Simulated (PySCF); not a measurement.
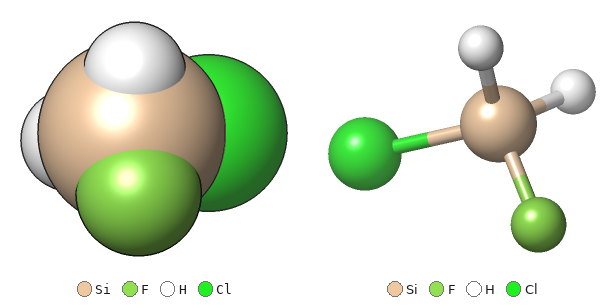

Figure made from data computed with PySCF.

Two views of one molecule.

Describe the molecule.

Formula ClFH₂Si. This geometry has Cs symmetry. Coordination: 1 Si tetrahedral.

Timing: the PBE0-D4/def2-TZVP relaxation behind this (5 atoms in its input) took 19 s on 4 threads of Arm Neoverse V2. The host was shared with other jobs, which can slow a run.
